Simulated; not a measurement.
## Fe(100) with 4 thermally displaced layers, 2x2: scattering by thermal displacements

How much do lattice vibrations at 80 K scatter the electrons of Fe? Layers with random displacements are laid between perfect leads, and the resistance is followed against their length. The measured value for the pure metal at this temperature is 0.693 µΩ cm (CRC Handbook of Chemistry and Physics, 84th ed., 2003, Electrical Resistivity of Pure Metals).

Method: plane-wave DFT, PBE, PAW files, collinear spin; ballistic transport by layer matching (Landauer), zero bias; PAW set soft_1.

**1. Starting point**

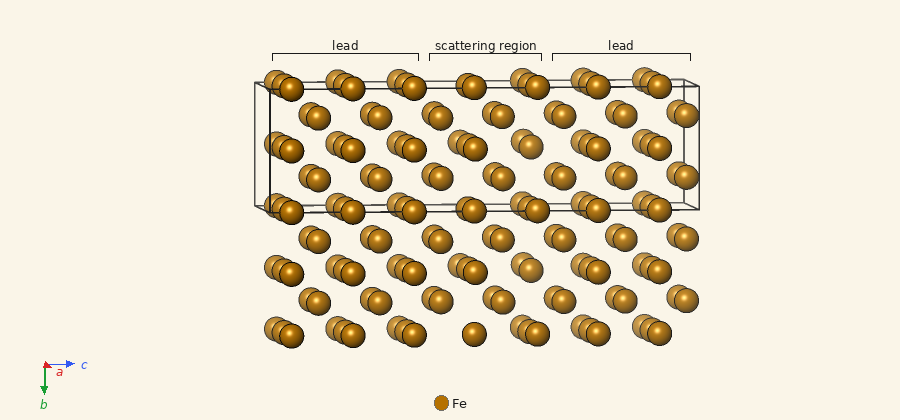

Start, viewed from the side, with the c axis across the page; iron orange. 1×2×1 cells are drawn. Some periodic images of atoms are drawn too.

The cell holds 56 atoms: 56 Fe. Cell: a = 5.733 Å, b = 5.733 Å, c = 20.066 Å, α = 90.0°, β = 90.0°, γ = 90.0°. It derives from Fe. Regions: lead, 40 atoms (40 Fe); scattering region, 16 atoms (16 Fe). The structure is stacked along c, and the current runs across the ab planes.

**2. With 4 displaced layers**

Each atom of 4 layers is moved at random, by amounts drawn from a normal law 0.0406 Å wide in each direction from the Debye model (470 K) at 80 K. The layers about the cell's end stay perfect and serve as the lead. Disorder leaves little or no symmetry, which makes such runs dear. Energies from -0.05 to 0.05 eV in steps of 0.05 eV are too few for the program's thermal sum, so it prints no conductance; for a metal the transmission near the Fermi level serves, at a fraction of the cost.

Input file input.yaml:

```yaml
crystal:
  lattice:
    - [5.733, 0.0, 0.0]
    - [0.0, 5.733, 0.0]
    - [0.0, 0.0, 20.0655]
  atoms:
    - { symbol: Fe, position: [0.0, 0.0, 0.0357142857], spin: 3.0 }
    - { symbol: Fe, position: [0.0, 0.5, 0.0357142857], spin: 3.0 }
    - { symbol: Fe, position: [0.5, 0.0, 0.0357142857], spin: 3.0 }
    - { symbol: Fe, position: [0.5, 0.5, 0.0357142857], spin: 3.0 }
    - { symbol: Fe, position: [0.25, 0.25, 0.1071428571], spin: 3.0 }
    - { symbol: Fe, position: [0.25, 0.75, 0.1071428571], spin: 3.0 }
    - { symbol: Fe, position: [0.75, 0.25, 0.1071428571], spin: 3.0 }
    - { symbol: Fe, position: [0.75, 0.75, 0.1071428571], spin: 3.0 }
    - { symbol: Fe, position: [0.0, 0.0, 0.1785714286], spin: 3.0 }
    - { symbol: Fe, position: [0.0, 0.5, 0.1785714286], spin: 3.0 }
    - { symbol: Fe, position: [0.5, 0.0, 0.1785714286], spin: 3.0 }
    - { symbol: Fe, position: [0.5, 0.5, 0.1785714286], spin: 3.0 }
    - { symbol: Fe, position: [0.25, 0.25, 0.25], spin: 3.0 }
    - { symbol: Fe, position: [0.25, 0.75, 0.25], spin: 3.0 }
    - { symbol: Fe, position: [0.75, 0.25, 0.25], spin: 3.0 }
    - { symbol: Fe, position: [0.75, 0.75, 0.25], spin: 3.0 }
    - { symbol: Fe, position: [0.0, 0.0, 0.3214285714], spin: 3.0 }
    - { symbol: Fe, position: [0.0, 0.5, 0.3214285714], spin: 3.0 }
    - { symbol: Fe, position: [0.5, 0.0, 0.3214285714], spin: 3.0 }
    - { symbol: Fe, position: [0.5, 0.5, 0.3214285714], spin: 3.0 }
    - { symbol: Fe, position: [0.2508900958, 0.2490647755, 0.3941525184], spin: 3.0 }
    - { symbol: Fe, position: [0.2507426309, 0.7462077769, 0.393588537], spin: 3.0 }
    - { symbol: Fe, position: [0.7592315509, 0.2567047744, 0.3914337056], spin: 3.0 }
    - { symbol: Fe, position: [0.7410415626, 0.7455875845, 0.3929407324], spin: 3.0 }
    - { symbol: Fe, position: [0.9835401539, 0.9984510841, 0.4617656245], spin: 3.0 }
    - { symbol: Fe, position: [0.9948159792, 0.4961469675, 0.4636459376], spin: 3.0 }
    - { symbol: Fe, position: [0.5029141013, 0.0073803796, 0.4640257287], spin: 3.0 }
    - { symbol: Fe, position: [0.5096737551, 0.4952908142, 0.4649967097], spin: 3.0 }
    - { symbol: Fe, position: [0.2563960358, 0.2506655516, 0.5342104183], spin: 3.0 }
    - { symbol: Fe, position: [0.2434747282, 0.7467595712, 0.5361596719], spin: 3.0 }
    - { symbol: Fe, position: [0.7428524989, 0.2485191603, 0.5353922231], spin: 3.0 }
    - { symbol: Fe, position: [0.7538288676, 0.7515196599, 0.536433094], spin: 3.0 }
    - { symbol: Fe, position: [0.9953712792, 0.9990824119, 0.6087285954], spin: 3.0 }
    - { symbol: Fe, position: [0.0105726114, 0.4910865589, 0.6102050535], spin: 3.0 }
    - { symbol: Fe, position: [0.5095280039, 0.0055312237, 0.6076777685], spin: 3.0 }
    - { symbol: Fe, position: [0.4977776117, 0.5103219262, 0.6111078492], spin: 3.0 }
    - { symbol: Fe, position: [0.25, 0.25, 0.6785714286], spin: 3.0 }
    - { symbol: Fe, position: [0.25, 0.75, 0.6785714286], spin: 3.0 }
    - { symbol: Fe, position: [0.75, 0.25, 0.6785714286], spin: 3.0 }
    - { symbol: Fe, position: [0.75, 0.75, 0.6785714286], spin: 3.0 }
    - { symbol: Fe, position: [0.0, 0.0, 0.75], spin: 3.0 }
    - { symbol: Fe, position: [0.0, 0.5, 0.75], spin: 3.0 }
    - { symbol: Fe, position: [0.5, 0.0, 0.75], spin: 3.0 }
    - { symbol: Fe, position: [0.5, 0.5, 0.75], spin: 3.0 }
    - { symbol: Fe, position: [0.25, 0.25, 0.8214285714], spin: 3.0 }
    - { symbol: Fe, position: [0.25, 0.75, 0.8214285714], spin: 3.0 }
    - { symbol: Fe, position: [0.75, 0.25, 0.8214285714], spin: 3.0 }
    - { symbol: Fe, position: [0.75, 0.75, 0.8214285714], spin: 3.0 }
    - { symbol: Fe, position: [0.0, 0.0, 0.8928571429], spin: 3.0 }
    - { symbol: Fe, position: [0.0, 0.5, 0.8928571429], spin: 3.0 }
    - { symbol: Fe, position: [0.5, 0.0, 0.8928571429], spin: 3.0 }
    - { symbol: Fe, position: [0.5, 0.5, 0.8928571429], spin: 3.0 }
    - { symbol: Fe, position: [0.25, 0.25, 0.9642857143], spin: 3.0 }
    - { symbol: Fe, position: [0.25, 0.75, 0.9642857143], spin: 3.0 }
    - { symbol: Fe, position: [0.75, 0.25, 0.9642857143], spin: 3.0 }
    - { symbol: Fe, position: [0.75, 0.75, 0.9642857143], spin: 3.0 }
magnetization:
  spin_polarized: true
kpoints:
  mp_grid: { grid: [4, 4, 1] }
hamiltonian:
  xc: pbe
  pseudopotentials: { kind: paw, paw: { folder: soft_1 } }
scf:
  occupations: { method: fermi_dirac, width: 0.1 }
output:
  transmission: { leads: [[0, 4]], kmesh: [8, 8], e_range: [-0.05, 0.05], de: 0.05 }
  write_potential: true
  write_density: true
  volumetric_format: npy
  elf: true
```

Launch:

```
$ dft run input.yaml --threads 4 --pin off --max-ram 15360MiB --backend cpu --events-out ev --progress --plain --runs-dir out
```

Numbers of over 12 decimals in the logs are rounded to 6 here.

The program printed:

```text
Engine: dft, x86_64-unknown-linux-gnu
Pseudopotentials: kind: paw
Pseudopotential: Fe, paw, valence charge 16, recommended cutoff 420 eV (normal), soft_1/Fe.paw
Functional definition: PBE
  parameter kappa = 0.804
  parameter beta = 0.066725
  exchange = pbe_x(kappa = kappa, mu = beta*pi^2/3)
  correlation = pbe_c(beta = beta)
Crystal: 56 atoms, lattice volume = 659.499 Å³
Basis set: ecut = 420 eV, 12983 PW (Γ)
Bands: 639, of which v1, the nominal top of the filled ones, is band 448 counted from 1 (447 counted from 0)
Symmetry: 1 space group operations
Space group: P1 (ITA 1), of the structure as read, at distance tolerance 8.7e-5 Å
Magnetic group: BNS 1.1 (UNI 1), of the structure as read, at distance tolerance 8.7e-5 Å
k-points: 10 of 16 (time reversal used)
Non-local potential: Fe, projectors of the file, l = 0: 3, l = 1: 2, l = 2: 3, l = 3: 1
PAW form: soft (Blöchl's): semilocal exchange-correlation on the pseudo side does not see the compensation charge
PAW one-centre angular grid: Fe, 590 points (default); XC on 64 Gauss nodes
Initial density: superposition of atomic densities (chi_scale 0.1, normalization cell)
Starting moments: Σ|m| = 168 μB on 56 of 56 sites
Initial wavefunctions: pseudopotential atomic-orbital guess
Functional: x = pbe(κ = 0.804, μ = 0.219515), c = pbe(β = 0.066725)
SCF iter   1: F=—  HF=-250908.931951 eV  |F-HF|=—  |Δ(HF+E_count)|=         —  Δρ=1.17e-1 (↑1.17e-1 ↓4.46e-2)  dr2=6.70e1  dr2_m=2.61e1  M=120.053 μB ∫|m|=122.341 μB  β_m=0.30  ethr=3.10e-3  ⟨swp⟩=5.0  Hψ=42477  notcnv=0  defer=404
Mixer restart at iter 1: flushing history
preconditioner: auto → Kerker (q_TF=auto, 2.871 Å⁻¹)  [metal: Δε(μ)=0.002 eV  Ē_g=7.960 eV  σ=0.100 eV  W_gap=0.01  n_scr=262 (ndim 8)  ℏωp=30.6 eV  f_vac=0.000  D(μ)=55.19/eV (n_scr^D=644)]
spin=Collinear: Kerker preconditioning applied to the charge; magnetization (m = ρ↑ − ρ↓) channel mixes plain (no charge-response kernel on spin).
SCF iter   2: F=—  HF=-250880.991253 eV  |F-HF|=—  |Δ(HF+E_count)|=    2.79e1  Δρ=4.15e-2 (↑4.15e-2 ↓2.75e-2)  dr2=7.27e0  dr2_m=5.48e0  M=125.967 μB ∫|m|=129.464 μB  β_m=0.38  ethr=3.10e-3  ⟨swp⟩=2.5  Hψ=20589  notcnv=0  defer=1922
SCF iter   3: F=—  HF=-250892.416186 eV  |F-HF|=—  |Δ(HF+E_count)|=    1.14e1  Δρ=1.56e-2 (↑1.16e-2 ↓1.56e-2)  dr2=3.75e-1  dr2_m=9.48e-1  M=126.563 μB ∫|m|=131.575 μB  β_m=0.57  ethr=8.12e-4  ⟨swp⟩=2.0  Hψ=15121  notcnv=0  defer=1930
SCF iter   4: F=—  HF=-250905.788584 eV  |F-HF|=—  |Δ(HF+E_count)|=    1.34e1  Δρ=8.06e-3 (↑8.06e-3 ↓7.06e-3)  dr2=1.02e0  dr2_m=4.17e-2  M=125.124 μB ∫|m|=131.864 μB  β_m=0.79  ethr=4.18e-5  ⟨swp⟩=2.5  Hψ=23690  notcnv=0  defer=1934
SCF iter   5: F=—  HF=-250907.434486 eV  |F-HF|=—  |Δ(HF+E_count)|=    1.65e0  Δρ=5.05e-3 (↑5.05e-3 ↓2.27e-3)  dr2=1.59e-1  dr2_m=3.79e-2  M=123.281 μB ∫|m|=130.600 μB  β_m=0.80  ethr=4.18e-5  ⟨swp⟩=2.0  Hψ=24261  notcnv=0  defer=1930
SCF iter   6: F=—  HF=-250907.432041 eV  |F-HF|=—  |Δ(HF+E_count)|=   2.44e-3  Δρ=4.01e-3 (↑4.01e-3 ↓9.37e-4)  dr2=8.58e-2  dr2_m=1.96e-2  M=123.173 μB ∫|m|=130.564 μB  β_m=0.70  ethr=1.78e-5  ⟨swp⟩=2.0  Hψ=24513  notcnv=0  defer=1946
SCF iter   7: F=—  HF=-250907.411368 eV  |F-HF|=—  |Δ(HF+E_count)|=   2.07e-2  Δρ=4.59e-4 (↑4.59e-4 ↓3.31e-4)  dr2=1.47e-3  dr2_m=5.21e-4  M=123.353 μB ∫|m|=130.751 μB  β_m=0.84  ethr=9.57e-6  ⟨swp⟩=2.0  Hψ=22882  notcnv=0  defer=1946
SCF iter   8: F=—  HF=-250907.411354 eV  |F-HF|=—  |Δ(HF+E_count)|=   1.44e-5  Δρ=3.74e-4 (↑3.74e-4 ↓1.46e-4)  dr2=2.87e-3  dr2_m=1.77e-4  M=123.341 μB ∫|m|=130.745 μB  β_m=0.84  ethr=1.64e-7  ⟨swp⟩=2.0  Hψ=21638  notcnv=0  defer=1946
SCF iter   9: F=—  HF=-250907.411187 eV  |F-HF|=—  |Δ(HF+E_count)|=   1.67e-4  Δρ=1.42e-4 (↑1.42e-4 ↓7.86e-5)  dr2=3.26e-4  dr2_m=9.80e-6  M=123.334 μB ∫|m|=130.739 μB  β_m=0.84  ethr=1.64e-7  ⟨swp⟩=2.0  Hψ=21227  notcnv=0  defer=1946
SCF iter  10: F=—  HF=-250907.411207 eV  |F-HF|=—  |Δ(HF+E_count)|=   1.99e-5  Δρ=6.10e-5 (↑5.95e-5 ↓6.10e-5)  dr2=9.42e-5  dr2_m=1.22e-6  M=123.325 μB ∫|m|=130.731 μB  β_m=0.92  ethr=3.64e-8  ⟨swp⟩=1.9  Hψ=17668  notcnv=0  defer=1946
SCF iter  11: F=—  HF=-250907.411213 eV  |F-HF|=—  |Δ(HF+E_count)|=   5.93e-6  Δρ=6.03e-5 (↑6.03e-5 ↓2.54e-5)  dr2=6.07e-5  dr2_m=3.02e-6  M=123.326 μB ∫|m|=130.733 μB  β_m=0.76  ethr=1.05e-8  ⟨swp⟩=2.0  Hψ=21214  notcnv=0  defer=1946
SCF iter  12: F=—  HF=-250907.411209 eV  |F-HF|=—  |Δ(HF+E_count)|=   4.59e-6  Δρ=1.70e-5 (↑1.70e-5 ↓8.37e-6)  dr2=1.88e-5  dr2_m=2.13e-7  M=123.326 μB ∫|m|=130.733 μB  β_m=0.69  ethr=6.78e-9  ⟨swp⟩=2.2  Hψ=16977  notcnv=0  defer=1946
SCF iter  13: F=—  HF=-250907.411208 eV  |F-HF|=—  |Δ(HF+E_count)|=   3.48e-7  Δρ=9.63e-6 (↑9.63e-6 ↓7.26e-6)  dr2=1.18e-6  dr2_m=1.16e-7  M=123.325 μB ∫|m|=130.731 μB  β_m=0.64  ethr=2.10e-9  ⟨swp⟩=1.0  Hψ=12780  notcnv=0  defer=1946
SCF iter  14: F=—  HF=-250907.411208 eV  |F-HF|=—  |Δ(HF+E_count)|=   5.21e-8  Δρ=2.52e-6 (↑2.52e-6 ↓2.29e-6)  dr2=1.12e-7  dr2_m=8.44e-9  M=123.325 μB ∫|m|=130.732 μB  β_m=0.70  ethr=1.32e-10  ⟨swp⟩=2.0  Hψ=17063  notcnv=0  defer=1946
SCF iter  15: F=—  HF=-250907.411208 eV  |F-HF|=—  |Δ(HF+E_count)|=   2.67e-8  Δρ=2.43e-6 (↑2.43e-6 ↓1.09e-6)  dr2=2.19e-7  dr2_m=5.64e-9  M=123.325 μB ∫|m|=130.732 μB  β_m=0.70  ethr=1.25e-11  ⟨swp⟩=2.0  Hψ=21241  notcnv=0  defer=1946
SCF iter  16: F=—  HF=-250907.411208 eV  |F-HF|=—  |Δ(HF+E_count)|=   1.43e-9  Δρ=1.42e-6 (↑1.42e-6 ↓6.74e-7)  dr2=9.77e-8  dr2_m=1.66e-9  M=123.325 μB ∫|m|=130.732 μB  β_m=0.67  ethr=1.25e-11  ⟨swp⟩=1.6  Hψ=15542  notcnv=0  defer=1946
SCF iter  17: F=-250907.411208 eV  HF=-250907.411208 eV  |F-HF|=3.69e-8  |Δ(HF+E_count)|=   1.02e-9  Δρ=1.26e-6 (↑7.42e-7 ↓1.26e-6)  dr2=3.98e-8  dr2_m=5.97e-10  M=123.325 μB ∫|m|=130.732 μB  ethr=1.09e-11  ⟨swp⟩=7.3  Hψ=51706  notcnv=0
SCF 1 converged in 17 iterations: F = -250907.411208 eV  dr2 = 3.98e-8
  greatest PAW one-centre occupation: 1.001 electrons in one spin orbital (limit 2), on the Fe atom at site 29 (counted from 0), in its partial waves of l = 1
transmission: 177 of 1768 steps passed
transmission: 360 of 1768 steps passed
[...]
transmission: 1768 of 1768 steps passed
some or all of what a close reads of its open shells is tried by no SCF: some or all of their fillings by name were not asked, since the model of its bands would take too long in so large a cell. Whether a lower state lies along it is not known (a run that goes on reads the state that it goes on from)
SCF converged after 17 iterations
Magnetization: 123.3254 μB (509.6627 up, 386.3373 down)
Absolute magnetization: 130.7411 μB (∫|ρ↑−ρ↓|, with the PAW one-centre terms)
Spin contamination: 2.3065 ħ² per cell (⟨S²⟩ above its minimum at these occupations)
Per-site moments (μB) at R_I (Å): [(2.259664, 1.024016), (2.258986, 1.024016), (2.259016, 1.024016), (2.259160, 1.024016), (2.259768, 1.024016), (2.260104, 1.024016), (2.259351, 1.024016), (2.259129, 1.024016), (2.265112, 1.024016), (2.258494, 1.024016), (2.264198, 1.024016), (2.257417, 1.024016), (2.265421, 1.024016), (2.270217, 1.024016), (2.251752, 1.024016), (2.256980, 1.024016), (2.293909, 1.014139), (2.232164,  [...]
Free energy (F): -250907.411208 eV
Harris-Foulkes:  -250907.411208 eV  (|F-HF|=3.69e-8)
Internal energy: -250905.639555 eV  (E = F + TS)
E sigma→0 (E₀):  -250906.525382 eV
Entropy (-TS):   -1.771653 eV (-31.637 meV/atom)
Fermi energy:    17.625255 eV
--- Per-component energies (eV) ---
  E_band       = -12610.825127
  E_kinetic    = 18461.813450
  E_local      = -120881.635219  (includes V_loc(G=0)·N_el)
  E_nonlocal   = 16201.970665
  E_hartree    = 49868.930489
  E_xc         = -6181.394995
  E_vxc        = -7939.350188  (∫ρ·V_xc dr)
  E_paw        = -77376.235600  (= ΣΔE_a)
  E_vpaw       = -18191.430760  (= ΣTr[D̂ρ^β])
  E_aug_tail   = -0.059255  (compensation charges beyond the density's cutoff)
  E_ewald      = -130999.029090
  E_smearing   = -1.771653  (= −TS)
  E_closure    = -0.000000  (closes the sum)
  Σ components = -250907.411208   (vs F -250907.411208, Δ=0.00e0)
--- Band table (eV; the first three rows and the last of 20) ---
  k-point 0 ↑: bands = [... 444 lower, 16.6800, 16.6922, 16.6962, 16.7055, 16.7090, 16.7107, 16.7179, 16.7184, ... 187 higher]
  k-point 1 ↑: bands = [... 444 lower, 16.6295, 16.6557, 16.6580, 16.6707, 16.6741, 16.6770, 16.6862, 16.7255, ... 187 higher]
  k-point 2 ↑: bands = [... 444 lower, 16.6433, 16.6555, 16.6574, 16.6632, 16.6649, 16.6663, 16.6705, 16.6712, ... 187 higher]
  k-point 9 ↓: bands = [... 444 lower, 19.1548, 19.1600, 19.1654, 19.1757, 19.1839, 19.1913, 19.2053, 19.2106, ... 187 higher]
--- Transmission ---
  basis      : 293 plane waves across, 26 finite elements along
  points     : 34, standing for a mesh of 8 x 8
  energies   : 3 from -0.050000 to 0.050000 eV about the Fermi level, 0.050000 eV apart; the leads are filled to 0.000000 eV, and channels, transmission and decay are at 0.000000 eV
  crystal 0  : Fe8, at the sites [0, 4], period 2.8665 Å, over 14.33 Å; its Hamiltonian steps by up to 2.4 meV
    offset         : up to 0.0000 Å between an atom of the period and one for which it stands
    channels       : 7.968750e0 up, 3.531250e0 down
    conductance    : none, the energies end too early or step too widely for 300 K: set another output.transmission.e_range or a lower de, or, where they end at an eighth of basis.ecutwfc, a higher one
    slowest decay  : 0.0199 /Å at (0.5000, 0.5000)
  junction   : crystal 0 to crystal 0, 1.43 to 18.63 Å
    transmission   : 7.471467e0 up, 3.377414e0 down
    conductance    : none, the energies end too early or step too widely for 300 K: set another output.transmission.e_range or a lower de, or, where they end at an eighth of basis.ecutwfc, a higher one
```

It took 28 min on 4 threads of Intel Xeon Platinum 8259CL at 2.50GHz (Skylake/Cascade Lake), shared host; peak memory 7.5 GiB.

Reading the cycles: dr2 is the Hartree energy of the density residual (eV), the measure of convergence; HF is the Harris–Foulkes estimate of the energy, which meets the free energy F at convergence.

Numbers from this step:

| Quantity | Value |
| --- | --- |
| free energy | -250907.4112 eV |
| energy at zero smearing | -250906.5254 eV |
| Fermi energy | 17.63 eV |
| magnetization | 123.3 μB |
| absolute magnetization | 130.7 μB |
| cell area | 32.87 Å² |
| transmission, spin up | 7.471 |
| transmission, spin down | 3.377 |
| open channels, spin up | 7.969 |
| open channels, spin down | 3.531 |
| step of the lead's potential | 2.4 meV |

Per spin. Transmission, zone mean against energy, zero at the Fermi level:

| energy (eV) | T up | T down |
| --- | --- | --- |
| -0.0500 | 7.39 | 3.54 |
| 0.0000 | 7.47 | 3.38 |
| 0.0500 | 7.24 | 3.27 |

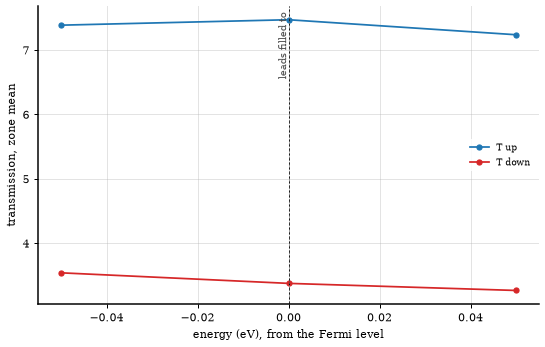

Transmission, zone mean, plotted against energy.

Per spin. The open channels, zone mean by energy, zero at the Fermi level:

| energy (eV) | lead up | lead down |
| --- | --- | --- |
| -0.0500 | 7.91 | 3.72 |
| 0.0000 | 7.97 | 3.53 |
| 0.0500 | 7.72 | 3.48 |

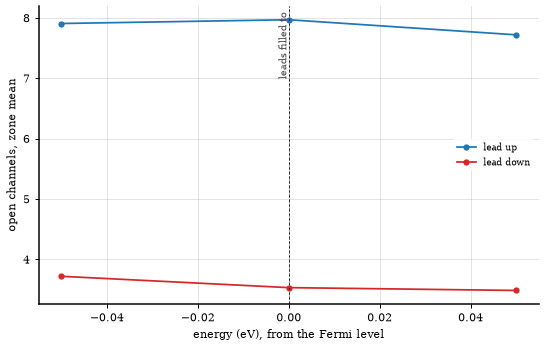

Open channels, zone mean against energy.

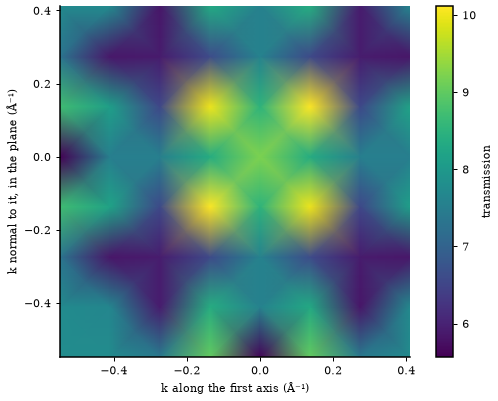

Transmission over k1 and k2. At 0.0000 eV from the Fermi level, spin up.

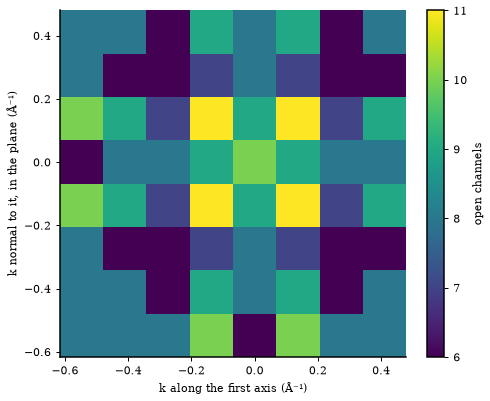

Open channels over k1 and k2. At 0.0000 eV from the Fermi level, spin up.

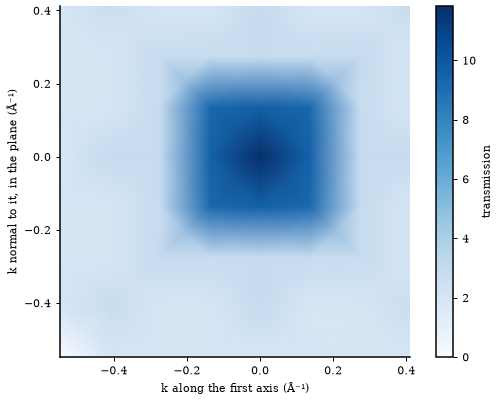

Transmission over k1 and k2. At 0.0000 eV from the Fermi level, spin down.

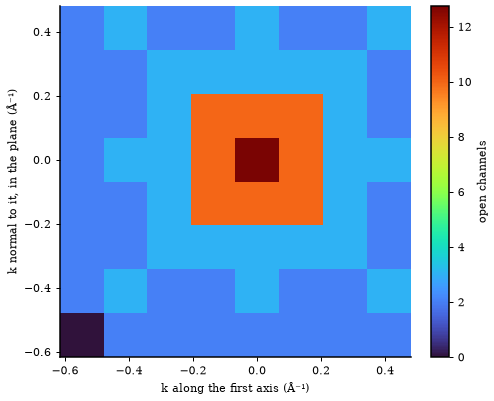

Open channels over k1 and k2. At 0.0000 eV from the Fermi level, spin down.

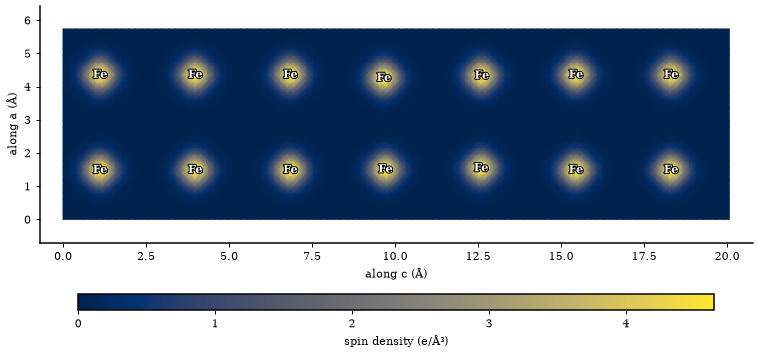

Spin density in the ca plane at fractional y = 0.000, with atoms of Fe within 0.2 Å of it. The map starts off the cell's origin, so that atoms lie inside it.

(Part 1 of 3 ends here.)

[Logs are printed without paths, hosts, clocks, repeated set-up lines and the standing remarks that a program may print on its own settings, such as how far it seeks lower states.]

[Hosts, paths, dates, database ids (printed as entryN), source tags and the programs' standing remarks are cut or masked in the printed files.]
